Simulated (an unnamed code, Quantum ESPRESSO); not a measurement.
# Band offsets of the BP/GaN(110) superlattice, 5 + 5 layers, a = 4.459 Å, part 3 of 7

Aim: valence and conduction offsets of the BP/GaN(110) superlattice, 5 + 5 layers, a = 4.459 Å from the line-up of mean potentials.

Quantum ESPRESSO 7.5; plane-wave DFT, LDA, GBRV ultrasoft pseudopotentials; cross-check by the unnamed code with PAW datasets.

So far. Step 3 (SCF with pw.x of bulk BP): The run needed 9 iterations to bring the estimated error under 1e-07 Ry. Step 6 (Macroscopic average of bulk BP): In a crystal the running mean should be flat; that of average.x keeps a ripple of 0.27 eV. The line-up therefore uses an exact Fourier window on the same potential.

### Step 7. Self-consistent run of bulk GaN

System of this step: GaN, zinc blende at a = 4.459 Å. Symmetry: F-43m, No. 216, cubic system. Conventional cell: a = 4.459 Å, b = 4.459 Å, c = 4.459 Å, α = 90.00°, β = 90.00°, γ = 90.00°. Ga has 4 N at 1.93 Å nearest. N has 4 Ga at 1.93 Å nearest. Farther neighbours and most contacts between anions are not listed.

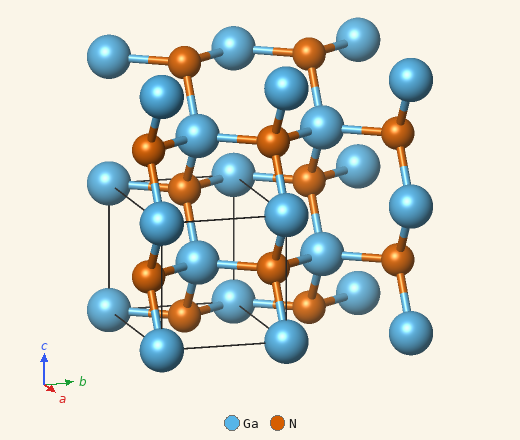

The cell of this step (gallium blue, nitrogen orange). 1×2×2 cells are drawn. Some periodic images of atoms are drawn too.

The input, b.in:

```
&control
  prefix = 'b'
  outdir = './out'
  pseudo_dir = './pseudo'
  calculation = 'scf'
  tprnfor = .true.
/
&system
  ibrav = 0
  nat = 4
  ntyp = 2
  ecutwfc = 40
  ecutrho = 200
  occupations = 'smearing'
  smearing = 'fd'
  degauss = 0.002
/
&electrons
  conv_thr = 1e-07
  mixing_beta = 0.5
  electron_maxstep = 120
/
ATOMIC_SPECIES
  Ga  69.7230  ga_lda_v1.4.uspp.F.UPF
  N   14.0070  n_lda_v1.2.uspp.F.UPF
CELL_PARAMETERS angstrom
  4.45900000000000 0.00000000000000 0.00000000000000
  0.00000000000000 3.15298913731081 0.00000000000000
  0.00000000000000 0.00000000000000 3.15298913731081
ATOMIC_POSITIONS crystal
  Ga  0.000000000000 0.000000000000 0.000000000000
  N   0.250000000000 0.500000000000 0.000000000000
  Ga  0.500000000000 0.500000000000 0.500000000000
  N   0.750000000000 0.000000000000 0.500000000000
K_POINTS automatic
  6 8 8 0 0 0
```

Started as:

```sh
$ OMP_NUM_THREADS=1 mpirun -n 2 pw.x -nk 2 -in b.in > b.out
```

The program printed:

```text
[banner, memory and clock lines left out]
Program PWSCF v.7.5 starts

          URL

     Found identity + ( -0.5000 -0.5000 -0.5000) symmetry
     This is a supercell, fractional translations are disabled
     Message from routine setup:
     using ibrav=0 with symmetry is DISCOURAGED, use correct ibrav instead

     G-vector sticks info

     bravais-lattice index     =            0
     lattice parameter (alat)  =       8.4263  a.u.
     unit-cell volume          =     299.1431 (a.u.)^3
     number of atoms/cell      =            4
     number of atomic types    =            2
     number of electrons       =        48.00
     number of Kohn-Sham states=           29
     kinetic-energy cutoff     =      40.0000  Ry
     charge density cutoff     =     200.0000  Ry
     scf convergence threshold =      1.0E-07
     mixing beta               =       0.5000
     number of iterations used =            8  plain     mixing
     Exchange-correlation= SLA  PZ   NOGX NOGC
                           (   1   1   0   0   0   0   0)

     celldm(1)=   8.426289  celldm(2)=   0.000000  celldm(3)=   0.000000
     celldm(4)=   0.000000  celldm(5)=   0.000000  celldm(6)=   0.000000

     crystal axes: (cart. coord. in units of alat)
               a(1) = (   1.000000   0.000000   0.000000 )
               a(2) = (   0.000000   0.707107   0.000000 )
               a(3) = (   0.000000   0.000000   0.707107 )

     reciprocal axes: (cart. coord. in units 2 pi/alat)
               b(1) = (  1.000000  0.000000  0.000000 )
               b(2) = (  0.000000  1.414214  0.000000 )
               b(3) = (  0.000000  0.000000  1.414214 )

     PseudoPot. # 1 for Ga read from file:
     ./pseudo/ga_lda_v1.4.uspp.F.UPF
     Pseudo is Ultrasoft + core correction, Zval = 19.0
     Generated by new atomic code, or converted to UPF format
     Using radial grid of  871 points,  6 beta functions with:
                l(1) =   0
                l(2) =   0
                l(3) =   1
                l(4) =   1
                l(5) =   2
                l(6) =   2
     Q(r) pseudized with  8 coefficients,  rinner =    1.250   1.250   1.250
                                                       1.250   1.250

     PseudoPot. # 2 for N  read from file:
     ./pseudo/n_lda_v1.2.uspp.F.UPF
     Pseudo is Ultrasoft + core correction, Zval =  5.0
     Generated by new atomic code, or converted to UPF format
     Using radial grid of  729 points,  4 beta functions with:
                l(1) =   0
                l(2) =   0
                l(3) =   1
                l(4) =   1
     Q(r) pseudized with  8 coefficients,  rinner =    0.900   0.900   0.900

     atomic species   valence    mass     pseudopotential
     Ga               19.00    69.72300     Ga( 1.00)
     N                 5.00    14.00700     N ( 1.00)

      8 Sym. Ops. (no inversion) found

   Cartesian axes

     site n.     atom                  positions (alat units)
         1        Ga     tau(   1) = (   0.0000000   0.0000000   0.0000000  )
         2        N      tau(   2) = (   0.2500000   0.3535534   0.0000000  )
         3        Ga     tau(   3) = (   0.5000000   0.3535534   0.3535534  )
         4        N      tau(   4) = (   0.7500000   0.0000000   0.3535534  )

     number of k points=    60  Fermi-Dirac smearing, width (Ry)=  0.0020
                       cart. coord. in units 2pi/alat
        k(    1) = (   0.0000000   0.0000000   0.0000000), wk =   0.0052083
        k(    2) = (   0.0000000   0.0000000   0.1767767), wk =   0.0208333
        k(    3) = (   0.0000000   0.0000000   0.3535534), wk =   0.0208333
        k(    4) = (   0.0000000   0.0000000   0.5303301), wk =   0.0208333
        k(    5) = (   0.0000000   0.0000000  -0.7071068), wk =   0.0104167
        k(    6) = (   0.0000000   0.1767767   0.1767767), wk =   0.0208333
        k(    7) = (   0.0000000   0.1767767   0.3535534), wk =   0.0416667
        k(    8) = (   0.0000000   0.1767767   0.5303301), wk =   0.0416667
        k(    9) = (   0.0000000   0.1767767  -0.7071068), wk =   0.0208333
        k(   10) = (   0.0000000   0.3535534   0.3535534), wk =   0.0208333
        k(   11) = (   0.0000000   0.3535534   0.5303301), wk =   0.0416667
        k(   12) = (   0.0000000   0.3535534  -0.7071068), wk =   0.0208333
        k(   13) = (   0.0000000   0.5303301   0.5303301), wk =   0.0208333
        k(   14) = (   0.0000000   0.5303301  -0.7071068), wk =   0.0208333
        k(   15) = (   0.0000000  -0.7071068  -0.7071068), wk =   0.0052083
        k(   16) = (   0.1666667   0.0000000   0.0000000), wk =   0.0104167
        k(   17) = (   0.1666667   0.0000000   0.1767767), wk =   0.0416667
        k(   18) = (   0.1666667   0.0000000   0.3535534), wk =   0.0416667
        k(   19) = (   0.1666667   0.0000000   0.5303301), wk =   0.0416667
        k(   20) = (   0.1666667   0.0000000  -0.7071068), wk =   0.0208333
        k(   21) = (   0.1666667   0.1767767   0.1767767), wk =   0.0416667
        k(   22) = (   0.1666667   0.1767767   0.3535534), wk =   0.0833333
        k(   23) = (   0.1666667   0.1767767   0.5303301), wk =   0.0833333
        k(   24) = (   0.1666667   0.1767767  -0.7071068), wk =   0.0416667
        k(   25) = (   0.1666667   0.3535534   0.3535534), wk =   0.0416667
        k(   26) = (   0.1666667   0.3535534   0.5303301), wk =   0.0833333
        k(   27) = (   0.1666667   0.3535534  -0.7071068), wk =   0.0416667
        k(   28) = (   0.1666667   0.5303301   0.5303301), wk =   0.0416667
        k(   29) = (   0.1666667   0.5303301  -0.7071068), wk =   0.0416667
        k(   30) = (   0.1666667  -0.7071068  -0.7071068), wk =   0.0104167
        k(   31) = (   0.3333333   0.0000000   0.0000000), wk =   0.0104167
        k(   32) = (   0.3333333   0.0000000   0.1767767), wk =   0.0416667
        k(   33) = (   0.3333333   0.0000000   0.3535534), wk =   0.0416667
        k(   34) = (   0.3333333   0.0000000   0.5303301), wk =   0.0416667
        k(   35) = (   0.3333333   0.0000000  -0.7071068), wk =   0.0208333
        k(   36) = (   0.3333333   0.1767767   0.1767767), wk =   0.0416667
        k(   37) = (   0.3333333   0.1767767   0.3535534), wk =   0.0833333
        k(   38) = (   0.3333333   0.1767767   0.5303301), wk =   0.0833333
        k(   39) = (   0.3333333   0.1767767  -0.7071068), wk =   0.0416667
        k(   40) = (   0.3333333   0.3535534   0.3535534), wk =   0.0416667
        k(   41) = (   0.3333333   0.3535534   0.5303301), wk =   0.0833333
        k(   42) = (   0.3333333   0.3535534  -0.7071068), wk =   0.0416667
[...]
16.8049  17.7215  18.3985  19.0388  20.4446

          k = 0.3333 0.3536 0.5303 (  1285 PWs)   bands (ev):

   -81.3040 -81.3037 -81.3031 -81.3028 -81.3021 -81.3021  -4.0531  -3.9647
    -2.4169  -2.4087  -2.3615  -2.3148  -2.2446  -2.2173  -2.1500  -2.1313
    -1.0992  -0.3784   4.6159   5.3574   7.0793   8.1820   9.2265   9.3409
    16.9424  17.0013  18.6783  18.6886  20.6757

          k = 0.3333 0.3536-0.7071 (  1280 PWs)   bands (ev):

   -81.3040 -81.3039 -81.3028 -81.3028 -81.3021 -81.3021  -3.9844  -3.9844
    -2.4138  -2.4138  -2.3299  -2.3298  -2.2327  -2.2327  -2.1237  -2.1237
    -0.5635  -0.5635   4.5747   4.5747   7.7959   7.7959   9.0965   9.0965
    16.7641  16.7641  18.6667  18.6667  21.3003

          k = 0.3333 0.5303 0.5303 (  1296 PWs)   bands (ev):

   -81.3040 -81.3037 -81.3036 -81.3031 -81.3025 -81.3023  -3.9674  -3.9292
    -2.4080  -2.3774  -2.3502  -2.2776  -2.2298  -2.2254  -2.1460  -2.1318
    -0.6577  -0.1763   4.9299   5.2879   6.4462   7.4672   8.5101   8.8134
    16.4024  16.7156  18.8839  19.0425  20.7422

          k = 0.3333 0.5303-0.7071 (  1292 PWs)   bands (ev):

   -81.3039 -81.3039 -81.3032 -81.3032 -81.3026 -81.3026  -3.9278  -3.9278
    -2.3963  -2.3963  -2.3074  -2.3074  -2.2125  -2.2124  -2.1316  -2.1315
    -0.2550  -0.2550   4.9405   4.9405   7.0075   7.0075   8.2913   8.2913
    16.3800  16.3800  18.9828  18.9828  21.5575

          k = 0.3333-0.7071-0.7071 (  1284 PWs)   bands (ev):

   -81.3037 -81.3037 -81.3029 -81.3029 -81.3029 -81.3029  -3.9085  -3.9085
    -2.3942  -2.3942  -2.3070  -2.3070  -2.1869  -2.1868  -2.1326  -2.1325
    -0.0976  -0.0976   4.9479   4.9480   7.3745   7.3745   7.3989   7.3989
    16.2601  16.2601  19.0041  19.0041  22.2808

          k =-0.5000 0.0000 0.0000 (  1264 PWs)   bands (ev):

   -81.3025 -81.3024 -81.3022 -81.3022 -81.3021 -81.3021  -4.3189  -4.3189
    -2.3758  -2.3758  -2.3757  -2.3757  -2.3637  -2.3637  -2.1329  -2.1329
    -2.0042  -2.0042   7.5760   7.5760   9.4361   9.4361   9.4361   9.4361
    15.6386  15.6386  18.4236  18.4236  23.0722

          k =-0.5000 0.0000 0.1768 (  1266 PWs)   bands (ev):

   -81.3028 -81.3027 -81.3021 -81.3021 -81.3021 -81.3021  -4.2761  -4.2761
    -2.4178  -2.4177  -2.3845  -2.3844  -2.3028  -2.3027  -2.1318  -2.1317
    -1.8919  -1.8919   6.9814   6.9815   9.4348   9.4348   9.5110   9.5110
    15.9617  15.9617  18.7070  18.7070  21.4945

          k =-0.5000 0.0000 0.3536 (  1258 PWs)   bands (ev):

   -81.3031 -81.3031 -81.3020 -81.3020 -81.3018 -81.3017  -4.1870  -4.1870
    -2.4368  -2.4367  -2.4056  -2.4056  -2.2228  -2.2227  -2.1288  -2.1288
    -1.5632  -1.5632   5.6069   5.6070   9.5978   9.5978   9.6987   9.6987
    16.2339  16.2339  19.1295  19.1295  21.1179

          k =-0.5000 0.0000 0.5303 (  1260 PWs)   bands (ev):

   -81.3040 -81.3040 -81.3017 -81.3017 -81.3017 -81.3016  -4.1181  -4.1181
    -2.4374  -2.4374  -2.4269  -2.4269  -2.1521  -2.1520  -2.1255  -2.1254
    -1.0893  -1.0893   4.2592   4.2592   9.8551   9.8551   9.8974   9.8974
    15.9741  15.9741  19.4806  19.4806  21.3658

          k =-0.5000 0.0000-0.7071 (  1256 PWs)   bands (ev):

   -81.3043 -81.3042 -81.3016 -81.3016 -81.3015 -81.3015  -4.0951  -4.0951
    -2.4357  -2.4357  -2.4357  -2.4357  -2.1240  -2.1240  -2.1240  -2.1240
    -0.8158  -0.8158   3.6638   3.6638   9.9833   9.9833   9.9834   9.9834
    15.7560  15.7560  19.7596  19.7596  21.3748

          k =-0.5000 0.1768 0.1768 (  1268 PWs)   bands (ev):

   -81.3027 -81.3027 -81.3026 -81.3026 -81.3018 -81.3018  -4.2350  -4.2350
    -2.4193  -2.4193  -2.3969  -2.3969  -2.2722  -2.2722  -2.1456  -2.1456
    -1.7724  -1.7724   6.7154   6.7154   8.7704   8.7704   9.8990   9.8990
    16.3694  16.3694  18.9090  18.9090  20.8538

          k =-0.5000 0.1768 0.3536 (  1268 PWs)   bands (ev):

   -81.3032 -81.3032 -81.3024 -81.3024 -81.3018 -81.3018  -4.1494  -4.1494
    -2.4291  -2.4290  -2.3997  -2.3997  -2.2139  -2.2138  -2.1551  -2.1550
    -1.4433  -1.4433   5.6618   5.6618   8.5991   8.5991  10.0326  10.0326
    16.7945  16.7945  19.0203  19.0203  20.6679

          k =-0.5000 0.1768 0.5303 (  1264 PWs)   bands (ev):

   -81.3040 -81.3039 -81.3022 -81.3021 -81.3016 -81.3016  -4.0829  -4.0829
    -2.4318  -2.4318  -2.4066  -2.4066  -2.1539  -2.1539  -2.1536  -2.1535
    -0.9831  -0.9831   4.4064   4.4064   8.9419   8.9419   9.9511   9.9511
    16.6252  16.6252  18.9818  18.9818  21.2016

          k =-0.5000 0.1768-0.7071 (  1268 PWs)   bands (ev):

   -81.3042 -81.3041 -81.3020 -81.3020 -81.3018 -81.3018  -4.0608  -4.0608
    -2.4333  -2.4333  -2.4094  -2.4094  -2.1521  -2.1521  -2.1280  -2.1280
    -0.7214  -0.7214   3.8369   3.8369   9.2482   9.2482   9.7765   9.7765
    16.4524  16.4524  19.0201  19.0201  21.3591

          k =-0.5000 0.3536 0.3536 (  1272 PWs)   bands (ev):

   -81.3033 -81.3033 -81.3029 -81.3029 -81.3018 -81.3018  -4.0703  -4.0703
    -2.4251  -2.4250  -2.3682  -2.3682  -2.1924  -2.1924  -2.1909  -2.1908
    -1.1228  -1.1228   5.5449   5.5449   7.5699   7.5699   9.9194   9.9194
    17.6296  17.6296  18.4831  18.4831  20.5245

          k =-0.5000 0.3536 0.5303 (  1292 PWs)   bands (ev):

   -81.3041 -81.3041 -81.3030 -81.3029 -81.3021 -81.3021  -4.0082  -4.0082
    -2.4206  -2.4206  -2.3507  -2.3506  -2.2012  -2.2012  -2.1590  -2.1590
    -0.7016  -0.7016   4.7824   4.7825   7.5747   7.5747   9.4890   9.4890
    17.7674  17.7674  18.1273  18.1273  20.9003

          k =-0.5000 0.3536-0.7071 (  1296 PWs)   bands (ev):

   -81.3042 -81.3042 -81.3030 -81.3029 -81.3023 -81.3022  -3.9874  -3.9874
    -2.4190  -2.4190  -2.3491  -2.3491  -2.2007  -2.2007  -2.1400  -2.1400
    -0.4727  -0.4727   4.3181   4.3181   7.8702   7.8702   9.1369   9.1369
    17.7525  17.7525  17.9797  17.9797  21.1458

          k =-0.5000 0.5303 0.5303 (  1294 PWs)   bands (ev):

   -81.3038 -81.3038 -81.3035 -81.3034 -81.3023 -81.3023  -3.9483  -3.9483
    -2.4009  -2.4009  -2.3253  -2.3253  -2.2019  -2.2019  -2.1633  -2.1633
    -0.3501  -0.3501   5.0227   5.0227   6.7767   6.7767   8.7021   8.7021
    17.4846  17.4846  18.7707  18.7708  20.8063

          k =-0.5000 0.5303-0.7071 (  1280 PWs)   bands (ev):

   -81.3036 -81.3035 -81.3033 -81.3033 -81.3024 -81.3024  -3.9278  -3.9278
    -2.3912  -2.3912  -2.3286  -2.3286  -2.1927  -2.1926  -2.1567  -2.1567
    -0.1690  -0.1690   4.8994   4.8994   6.8904   6.8904   8.1446   8.1446
    17.3459  17.3459  19.0251  19.0251  21.0056

          k =-0.5000-0.7071-0.7071 (  1296 PWs)   bands (ev):

   -81.3037 -81.3037 -81.3035 -81.3035 -81.3028 -81.3028  -3.9073  -3.9073
    -2.3734  -2.3734  -2.3401  -2.3401  -2.1681  -2.1680  -2.1656  -2.1655
    -0.0161  -0.0161   5.0847   5.0847   7.1246   7.1246   7.1514   7.1514
    17.1865  17.1865  19.5423  19.5423  21.4173

     the Fermi energy is    11.8686 ev

!    total energy              =    -870.42686445 Ry
     estimated scf accuracy    <          2.4E-09 Ry
     smearing contrib. (-TS)   =      -0.00000000 Ry
     internal energy E=F+TS    =    -870.42686445 Ry

     The total energy is F=E-TS. E is the sum of the following terms:
     one-electron contribution =    -666.54561617 Ry
     hartree contribution      =     358.84103618 Ry
     xc contribution           =    -106.50136847 Ry
     ewald contribution        =    -456.22091599 Ry

     convergence has been achieved in   9 iterations

     Forces acting on atoms (cartesian axes, Ry/au):

     atom    1 type  1   force =     0.00000000    0.00000000    0.00000000
     atom    2 type  2   force =    -0.00000033    0.00000000    0.00000000
     atom    3 type  1   force =     0.00000000    0.00000000    0.00000000
     atom    4 type  2   force =     0.00000033    0.00000000    0.00000000

     Total force =     0.000000     Total SCF correction =     0.000003
     SCF correction compared to forces is large: reduce conv_thr to get better values

     XML data file, charge density, pseudopotentials, collected wavefunctions

```

Hardware: 2 MPI ranks of Intel Xeon Platinum 8488C (Sapphire Rapids), shared host.

This step gave:

```
free energy  : -11842.7608 eV
Fermi energy : 11.87 eV
```

(Part 3 of 7 ends here.)

[Logs are printed without paths, hosts, clocks, repeated set-up lines and the standing remarks that a program may print on its own settings, such as how far it seeks lower states.]

[Hosts, paths, dates, database ids (printed as entryN), source tags and the programs' standing remarks are cut or masked in the printed files.]

[Maps of the electrostatic potential energy from the unnamed code leave out the sawtooth potential of an applied field or a dipole correction, so their vacuum need not be flat; planar profiles and work functions include it.]
